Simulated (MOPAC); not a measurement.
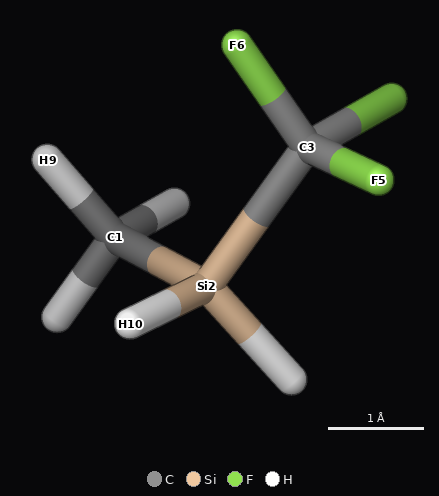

The input geometry (stick view, seen at a tilt; atoms are numbered from 1 in the order of the input). Bond lengths as drawn: C–F 1.36 Å, C–H 1.11 Å, C–Si 1.79 to 1.94 Å and H–Si 1.37 Å.

## Geometry relaxation, with input and output: C$_{2}$H$_{5}$F$_{3}$Si (charge +1) (part 1 of 3)

- system: C$_{2}$H$_{5}$F$_{3}$Si, charge +1, multiplicity 2
- method: MNDO, unrestricted (MOPAC 23.2.5)

The geometry was optimised with MNDO.

**The program's output**
```
MOPAC v23.2.5
MNDO CALCULATION RESULTS

 *  MNDO       - The MNDO Hamiltonian to be used
 *
 *
 *
 *                 CHARGE ON SYSTEM = +1
 *
 *
 *
 *  THREADS=1  - MULTI-THREADING NOT USED
 *  CYCLES=    - DO A MAXIMUM OF 300 STEPS
 *  GNORM      - EXIT WHEN GRADIENT NORM DROPS BELOW 0.050
 *  AUX        - OUTPUT AUXILIARY INFORMATION
 *  DISP       - PRINT DISPERSION AND HYDROGEN BOND ENERGIES
GNORM=0.05 CYCLES=300 DISP CHARGE=1 MNDO AUX(PRECISION=6) THREADS=1

   ATOM   CHEMICAL          X               Y               Z
  NUMBER   SYMBOL      (ANGSTROMS)     (ANGSTROMS)     (ANGSTROMS)

     1       C         -0.30143500  *  -1.17749600  *   1.03428200  *
     2      Si          0.64193300  *  -0.37121600  *  -0.26049800  *
     3       C         -0.16561000  *   1.32019600  *  -0.75118400  *
     4       F         -1.43885000  *   1.20643700  *  -1.22274600  *
     5       F          0.52299400  *   1.96510600  *  -1.73385000  *
     6       F         -0.24230700  *   2.21223800  *   0.27586600  *
     7       H          0.15968100  *  -2.14500100  *   1.31373900  *
     8       H         -1.34239700  *  -1.39958900  *   0.73101400  *
     9       H         -0.35877400  *  -0.57534800  *   1.96113300  *
    10       H          1.91184100  *  -0.07218700  *   0.15965300  *
    11       H          0.66133100  *  -1.12324400  *  -1.40621700  *

          CARTESIAN COORDINATES

    NO.       ATOM           X           Y           Z

     1         C         -0.3014     -1.1775      1.0343
     2        Si          0.6419     -0.3712     -0.2605
     3         C         -0.1656      1.3202     -0.7512
     4         F         -1.4388      1.2064     -1.2227
     5         F          0.5230      1.9651     -1.7339
     6         F         -0.2423      2.2122      0.2759
     7         H          0.1597     -2.1450      1.3137
     8         H         -1.3424     -1.3996      0.7310
     9         H         -0.3588     -0.5753      1.9611
    10         H          1.9118     -0.0722      0.1597
    11         H          0.6613     -1.1232     -1.4062

           Empirical Formula: C2 H5 Si F3  =    11 atoms

      MOLECULAR POINT GROUP   :   Cs

          UHF CALCULATION, NO. OF ALPHA ELECTRONS =   19
                           NO. OF BETA  ELECTRONS =   18

          Geometry optimization using EF

          DIAGONAL MATRIX USED AS START HESSIAN
```

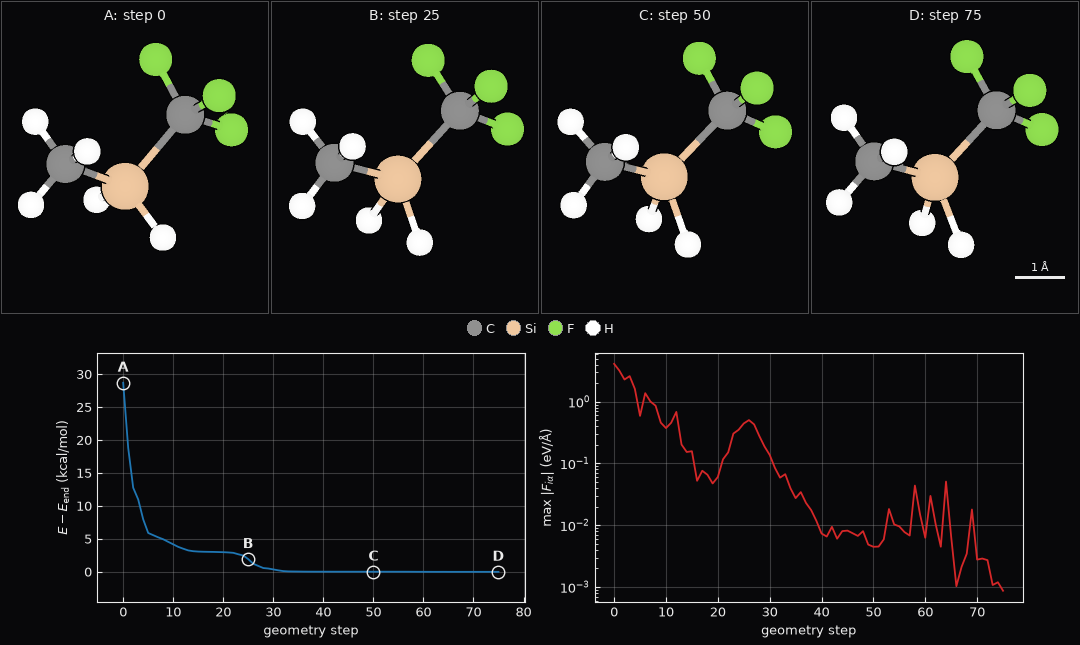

Frames of the relaxation (ball-and-stick view, seen at a tilt) above the curves, on which the letters mark them (steps are counted from 0).

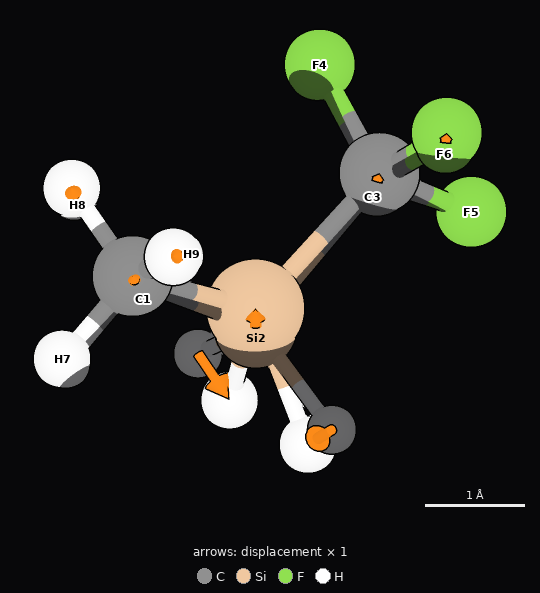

Start (faint) and end (solid) with the displacements as orange arrows, at true length (ball-and-stick view, seen at a tilt). The two geometries are laid on each other by the best rigid fit. The largest moves after the best rigid fit, 0.59 Å, are those of H10 and H11. By element the largest moves are H 0.59 Å, Si 0.20 Å, F 0.11 Å, C 0.10 Å. Among the contacts that change: Si2–H10 1.371 → 1.491 Å, C1–Si2 1.793 → 1.755 Å, Si2–C3 1.937 → 1.905 Å, C3–F4 1.363 → 1.357 Å. Among the angles that change: H10–Si2–H11 111.3° → 52.6°, C1–Si2–H11 111.4° → 120.6°, C1–Si2–H10 111.4° → 120.5°. The energy falls by 28.7 kcal/mol in 75 geometry steps. The largest force component goes from 4.1 to 0.00087 eV/Å. (Atoms are counted from 1 in the order of the input.)

```
 CYCLE:     1 TIME:   0.008 TIME LEFT:  2.00D  GRAD.:   141.758 HEAT:  112.0442
 CYCLE:     2 TIME:   0.008 TIME LEFT:  2.00D  GRAD.:   141.830 HEAT:  102.1596
 CYCLE:     3 TIME:   0.008 TIME LEFT:  2.00D  GRAD.:   102.306 HEAT:  96.10557
 CYCLE:     4 TIME:   0.000 TIME LEFT:  2.00D  GRAD.:   148.414 HEAT:  94.32564
 CYCLE:     5 TIME:   0.008 TIME LEFT:  2.00D  GRAD.:    94.807 HEAT:  91.30313
 CYCLE:     6 TIME:   0.008 TIME LEFT:  2.00D  GRAD.:    31.683 HEAT:  89.23551
 CYCLE:     7 TIME:   0.000 TIME LEFT:  2.00D  GRAD.:    52.407 HEAT:  88.90435
 CYCLE:     8 TIME:   0.008 TIME LEFT:  2.00D  GRAD.:    44.486 HEAT:  88.57434
 CYCLE:     9 TIME:   0.000 TIME LEFT:  2.00D  GRAD.:    33.828 HEAT:  88.28331
 CYCLE:    10 TIME:   0.000 TIME LEFT:  2.00D  GRAD.:    22.503 HEAT:  87.88944
 CYCLE:    11 TIME:   0.008 TIME LEFT:  2.00D  GRAD.:    17.766 HEAT:  87.51312
 CYCLE:    12 TIME:   0.000 TIME LEFT:  2.00D  GRAD.:    25.712 HEAT:  87.12688
 CYCLE:    13 TIME:   0.008 TIME LEFT:  2.00D  GRAD.:    26.477 HEAT:  86.84714
 CYCLE:    14 TIME:   0.000 TIME LEFT:  2.00D  GRAD.:    10.351 HEAT:  86.58847
 CYCLE:    15 TIME:   0.000 TIME LEFT:  2.00D  GRAD.:     9.153 HEAT:  86.46964
 CYCLE:    16 TIME:   0.008 TIME LEFT:  2.00D  GRAD.:     6.957 HEAT:  86.41401
 CYCLE:    17 TIME:   0.000 TIME LEFT:  2.00D  GRAD.:     3.020 HEAT:  86.38829
 CYCLE:    18 TIME:   0.000 TIME LEFT:  2.00D  GRAD.:     3.389 HEAT:  86.37381
 CYCLE:    19 TIME:   0.008 TIME LEFT:  2.00D  GRAD.:     2.999 HEAT:  86.36248
 CYCLE:    20 TIME:   0.000 TIME LEFT:  2.00D  GRAD.:     2.919 HEAT:  86.34308
 CYCLE:    21 TIME:   0.000 TIME LEFT:  2.00D  GRAD.:     3.528 HEAT:  86.32010
 CYCLE:    22 TIME:   0.008 TIME LEFT:  2.00D  GRAD.:     5.017 HEAT:  86.28168
 CYCLE:    23 TIME:   0.000 TIME LEFT:  2.00D  GRAD.:     6.744 HEAT:  86.22377
 CYCLE:    24 TIME:   0.008 TIME LEFT:  2.00D  GRAD.:    15.163 HEAT:  86.00582
 CYCLE:    25 TIME:   0.008 TIME LEFT:  2.00D  GRAD.:    19.262 HEAT:  85.81696
 CYCLE:    26 TIME:   0.016 TIME LEFT:  2.00D  GRAD.:    25.763 HEAT:  85.26204
 CYCLE:    27 TIME:   0.000 TIME LEFT:  2.00D  GRAD.:    23.811 HEAT:  84.55963
 CYCLE:    28 TIME:   0.008 TIME LEFT:  2.00D  GRAD.:    21.642 HEAT:  84.23304
 CYCLE:    29 TIME:   0.000 TIME LEFT:  2.00D  GRAD.:    15.662 HEAT:  83.91479
 CYCLE:    30 TIME:   0.008 TIME LEFT:  2.00D  GRAD.:     9.994 HEAT:  83.84263
 CYCLE:    31 TIME:   0.000 TIME LEFT:  2.00D  GRAD.:     5.448 HEAT:  83.70445
 CYCLE:    32 TIME:   0.008 TIME LEFT:  2.00D  GRAD.:     6.037 HEAT:  83.56536
 CYCLE:    33 TIME:   0.000 TIME LEFT:  2.00D  GRAD.:     4.040 HEAT:  83.44915
 CYCLE:    34 TIME:   0.000 TIME LEFT:  2.00D  GRAD.:     3.858 HEAT:  83.40464
 CYCLE:    35 TIME:   0.008 TIME LEFT:  2.00D  GRAD.:     2.320 HEAT:  83.39149
 CYCLE:    36 TIME:   0.000 TIME LEFT:  2.00D  GRAD.:     1.861 HEAT:  83.38279
 CYCLE:    37 TIME:   0.000 TIME LEFT:  2.00D  GRAD.:     1.941 HEAT:  83.37115
 CYCLE:    38 TIME:   0.008 TIME LEFT:  2.00D  GRAD.:     1.448 HEAT:  83.36616
 CYCLE:    39 TIME:   0.000 TIME LEFT:  2.00D  GRAD.:     0.832 HEAT:  83.36278
 CYCLE:    40 TIME:   0.008 TIME LEFT:  2.00D  GRAD.:     0.528 HEAT:  83.36173
 CYCLE:    41 TIME:   0.000 TIME LEFT:  2.00D  GRAD.:     0.385 HEAT:  83.36115
 CYCLE:    42 TIME:   0.000 TIME LEFT:  2.00D  GRAD.:     0.365 HEAT:  83.36085
 CYCLE:    43 TIME:   0.008 TIME LEFT:  2.00D  GRAD.:     0.576 HEAT:  83.35975
 CYCLE:    44 TIME:   0.000 TIME LEFT:  2.00D  GRAD.:     0.407 HEAT:  83.35933
 CYCLE:    45 TIME:   0.000 TIME LEFT:  2.00D  GRAD.:     0.447 HEAT:  83.35878
 CYCLE:    46 TIME:   0.008 TIME LEFT:  2.00D  GRAD.:     0.393 HEAT:  83.35847
 CYCLE:    47 TIME:   0.000 TIME LEFT:  2.00D  GRAD.:     0.339 HEAT:  83.35783
 CYCLE:    48 TIME:   0.000 TIME LEFT:  2.00D  GRAD.:     0.326 HEAT:  83.35760
 CYCLE:    49 TIME:   0.008 TIME LEFT:  2.00D  GRAD.:     0.542 HEAT:  83.35815
 CYCLE:    50 TIME:   0.000 TIME LEFT:  2.00D  GRAD.:     0.267 HEAT:  83.35718
 CYCLE:    51 TIME:   0.008 TIME LEFT:  2.00D  GRAD.:     0.242 HEAT:  83.35707
 CYCLE:    52 TIME:   0.000 TIME LEFT:  2.00D  GRAD.:     0.223 HEAT:  83.35674
 CYCLE:    53 TIME:   0.000 TIME LEFT:  2.00D  GRAD.:     0.279 HEAT:  83.35652
 CYCLE:    54 TIME:   0.008 TIME LEFT:  2.00D  GRAD.:     0.659 HEAT:  83.35681
 CYCLE:    55 TIME:   0.000 TIME LEFT:  2.00D  GRAD.:     0.386 HEAT:  83.35606
 CYCLE:    56 TIME:   0.000 TIME LEFT:  2.00D  GRAD.:     0.344 HEAT:  83.35576
 CYCLE:    57 TIME:   0.008 TIME LEFT:  2.00D  GRAD.:     0.427 HEAT:  83.35467
 CYCLE:    58 TIME:   0.000 TIME LEFT:  2.00D  GRAD.:     0.352 HEAT:  83.35352
 CYCLE:    59 TIME:   0.008 TIME LEFT:  2.00D  GRAD.:     2.163 HEAT:  83.34886
 CYCLE:    60 TIME:   0.008 TIME LEFT:  2.00D  GRAD.:     0.799 HEAT:  83.34549
 CYCLE:    61 TIME:   0.000 TIME LEFT:  2.00D  GRAD.:     0.446 HEAT:  83.34379
 CYCLE:    62 TIME:   0.000 TIME LEFT:  2.00D  GRAD.:     1.503 HEAT:  83.34152
 CYCLE:    63 TIME:   0.008 TIME LEFT:  2.00D  GRAD.:     0.496 HEAT:  83.33991
 CYCLE:    64 TIME:   0.000 TIME LEFT:  2.00D  GRAD.:     0.202 HEAT:  83.33909
 CYCLE:    65 TIME:   0.008 TIME LEFT:  2.00D  GRAD.:     2.389 HEAT:  83.34290
 CYCLE:    66 TIME:   0.000 TIME LEFT:  2.00D  GRAD.:     0.344 HEAT:  83.33860
 CYCLE:    67 TIME:   0.000 TIME LEFT:  2.00D  GRAD.:     0.072 HEAT:  83.33866
 CYCLE:    68 TIME:   0.008 TIME LEFT:  2.00D  GRAD.:     0.125 HEAT:  83.33856
 CYCLE:    69 TIME:   0.000 TIME LEFT:  2.00D  GRAD.:     0.171 HEAT:  83.33849
 CYCLE:    70 TIME:   0.008 TIME LEFT:  2.00D  GRAD.:     0.866 HEAT:  83.33921
 CYCLE:    71 TIME:   0.000 TIME LEFT:  2.00D  GRAD.:     0.149 HEAT:  83.33838
 CYCLE:    72 TIME:   0.000 TIME LEFT:  2.00D  GRAD.:     0.153 HEAT:  83.33845
 CYCLE:    73 TIME:   0.008 TIME LEFT:  2.00D  GRAD.:     0.126 HEAT:  83.33868
 CYCLE:    74 TIME:   0.000 TIME LEFT:  2.00D  GRAD.:     0.064 HEAT:  83.33856
 CYCLE:    75 TIME:   0.008 TIME LEFT:  2.00D  GRAD.:     0.084 HEAT:  83.33837
 CYCLE:    76 TIME:   0.000 TIME LEFT:  2.00D  GRAD.:     0.047 HEAT:  83.33846

     GRADIENT =  0.04682 IS LESS THAN CUTOFF =  0.05000

 -------------------------------------------------------------------------------
 GNORM=0.05 CYCLES=300 DISP CHARGE=1 MNDO AUX(PRECISION=6) THREADS=1

     GEOMETRY OPTIMISED USING EIGENVECTOR FOLLOWING (EF).
     SCF FIELD WAS ACHIEVED

                              MNDO CALCULATION

          FINAL HEAT OF FORMATION =         83.33847 KCAL/MOL =     348.68814 KJ/MOL

          TOTAL ENERGY            =     -42502.54759 KCAL/MOL = ELECTRONIC ENERGY + CORE-CORE REPULSION
          ENERGY OF ATOMS         =      42585.88606 KCAL/MOL
                              SUM =         83.33847 KCAL/MOL
          DISPERSION ENERGY       =          0.00000 KCAL/MOL
                              SUM =         83.33847 KCAL/MOL = FINAL HEAT OF FORMATION

          TOTAL ENERGY            =      -1843.08490 EV
          ELECTRONIC ENERGY       =      -5290.98866 EV
          CORE-CORE REPULSION     =       3447.90376 EV
          COSMO AREA              =        131.11 SQUARE ANGSTROMS
          COSMO VOLUME            =        123.62 CUBIC ANGSTROMS

          GRADIENT NORM           =          0.04682          =       0.01412 PER ATOM
          IONIZATION POTENTIAL    =         17.883529 EV
          ALPHA SOMO LUMO (EV)    =        -17.884 -7.045
          BETA  SOMO LUMO (EV)    =        -17.935 -8.927
          NO. OF ALPHA ELECTRONS  =         19
          NO. OF BETA  ELECTRONS  =         18
          MOLECULAR WEIGHT        =        114.1422         POINT GROUP:  Cs

          MOLECULAR DIMENSIONS (Angstroms)

            Atom       Atom       Distance
            H     7    F     5     5.13128
            H    11    F     6     3.58676
            F     4    H    10     3.05412

          SCF CALCULATIONS        =         87

          WALL-CLOCK TIME         =      0.289 SECONDS
          COMPUTATION TIME        =      0.286 SECONDS

   ATOM   CHEMICAL          X               Y               Z
  NUMBER   SYMBOL      (ANGSTROMS)     (ANGSTROMS)     (ANGSTROMS)

     1       C         -0.29858999  *  -1.20647780  *   1.06963482  *
     2      Si          0.51804682  *  -0.32442321  *  -0.20911981  *
     3       C         -0.19027614  *   1.35757392  *  -0.75588461  *
     4       F         -1.44555589  *   1.23485084  *  -1.25669917  *
     5       F          0.55482655  *   1.95170588  *  -1.72153458  *
     6       F         -0.26006733  *   2.23765040  *   0.27450747  *
     7       H          0.15751270  *  -2.19766532  *   1.27093588  *
     8       H         -1.36972504  *  -1.40428792  *   0.84992388  *
     9       H         -0.29236286  *  -0.66686020  *   2.04128796  *
    10       H          1.99264627  *  -0.44583968  *  -0.38932876  *
    11       H          1.24092370  *  -1.05222214  *  -1.29068359  *

                             CARTESIAN COORDINATES

   1    C       -0.298589991    -1.206477802     1.069634824
   2   Si        0.518046816    -0.324423208    -0.209119813
   3    C       -0.190276142     1.357573921    -0.755884614
   4    F       -1.445555895     1.234850835    -1.256699172
   5    F        0.554826545     1.951705880    -1.721534581
   6    F       -0.260067328     2.237650399     0.274507473
   7    H        0.157512697    -2.197665318     1.270935878
   8    H       -1.369725041    -1.404287922     0.849923884
   9    H       -0.292362858    -0.666860195     2.041287957
  10    H        1.992646269    -0.445839682    -0.389328764
  11    H        1.240923705    -1.052222137    -1.290683589

           Empirical Formula: C2 H5 Si F3  =    11 atoms

      MOLECULAR POINT GROUP   :   Cs

          ALPHA EIGENVALUES
 -56.11438 -48.59338 -48.54676 -38.06506 -29.47763 -26.22768 -24.18569 -24.17901
 -23.65472 -20.79337 -20.77455 -20.44688 -20.23140 -20.22491 -19.85167 -19.81945
 -19.19941 -17.96038 -17.88353  -7.04536  -5.93262  -5.58024  -4.33563  -1.82650
  -1.79229  -1.46092  -1.45613  -0.81912   0.35091

           BETA EIGENVALUES
 -56.11292 -48.59299 -48.54763 -38.01222 -29.37880 -25.68992 -24.18577 -24.17717
 -22.96851 -20.79013 -20.77529 -20.44625 -20.22832 -20.22373 -19.82282 -19.75688
 -18.98025 -17.93486  -8.92677  -5.88237  -5.83014  -5.15063  -4.32021  -1.82624
  -1.79619  -1.47685  -1.47165  -0.81959   0.35066

              NET ATOMIC CHARGES AND DIPOLE CONTRIBUTIONS

  ATOM NO.   TYPE          CHARGE      No. of ELECS.   s-Pop       p-Pop
    1          C          -0.460310        4.4603     1.25612     3.20419
    2         Si           1.719124        2.2809     1.01583     1.26504
    3          C           0.250722        3.7493     1.25262     2.49665
    4          F          -0.211516        7.2115     1.89728     5.31424
    5          F          -0.210276        7.2103     1.89727     5.31300
    6          F          -0.210856        7.2109     1.89722     5.31364
    7          H           0.083165        0.9168     0.91683
    8          H           0.095516        0.9045     0.90448
    9          H           0.095307        0.9047     0.90469
   10          H          -0.075436        1.0754     1.07544
   11          H          -0.075441        1.0754     1.07544
 DIPOLE           X         Y         Z       TOTAL
 POINT-CHG.     4.491    -8.938     2.321    10.269
 HYBRID        -0.215     0.357    -0.063     0.421
 SUM            4.276    -8.581     2.259     9.850

          ATOMIC ORBITAL ELECTRON POPULATIONS

     Atom    s        px        py        pz
    1  C   1.25612   1.06473   1.06024   1.07922
    2 Si   1.01583   0.40665   0.44714   0.41126
    3  C   1.25262   0.76703   0.98452   0.74511
    4  F   1.89728   1.46277   1.96687   1.88460
    5  F   1.89727   1.77773   1.87009   1.66518
    6  F   1.89722   1.96313   1.73874   1.61178
    7  H   0.91683
    8  H   0.90448
    9  H   0.90469
   10  H   1.07544
   11  H   1.07544

                    (SZ)    =    0.500000
                    (S**2)  =    0.759649

          ATOMIC ORBITAL SPIN POPULATIONS

    Atom   Total    s     px     py     pz
         Atomic
    1  C -0.0143 -0.003 -0.003 -0.002 -0.006
    2 Si  0.0909 -0.020  0.018  0.033  0.061
    3  C -0.0147 -0.005 -0.002 -0.007 -0.001
    4  F  0.0001  0.000  0.000  0.000 -0.000
    5  F  0.0001 -0.000  0.000 -0.000  0.000
    6  F -0.0000  0.000  0.000 -0.000  0.000
    7  H  0.0007  0.001
    8  H  0.0047  0.005
    9  H  0.0055  0.005
   10  H  0.4634  0.463
   11  H  0.4637  0.464

 *                    *
 * JOB ENDED NORMALLY *
 *                    *

 TOTAL JOB TIME:             0.29 SECONDS

 == MOPAC DONE ==
```

**Trajectory as extended XYZ (Å, eV, eV/Å), 43 of the 76 frames kept, from step=0 to step=75**
```
11
Properties=species:S:1:pos:R:3:forces:R:3 step=0 energy=4.85869
C    -0.3014   -1.1775    1.0343    1.0246   0.0757  -0.8629
Si    0.6419   -0.3712   -0.2605   -4.1058   1.4381   2.2936
C    -0.1656    1.3202   -0.7512   -0.3988   0.7921  -0.2157
F    -1.4388    1.2064   -1.2227    0.3256  -0.3322   0.1342
F     0.5230    1.9651   -1.7338    0.1095  -0.3359   0.1359
F    -0.2423    2.2122    0.2759    0.1948  -0.4386  -0.0276
H     0.1597   -2.1450    1.3137   -0.0457  -0.0604   0.0773
H    -1.3424   -1.3996    0.7310   -0.2620   0.0369   0.0509
H    -0.3588   -0.5753    1.9611   -0.1602   0.1206   0.1808
H     1.9118   -0.0722    0.1597    2.2524  -0.1521  -0.1411
H     0.6613   -1.1232   -1.4062    1.0655  -1.1443  -1.6254
```
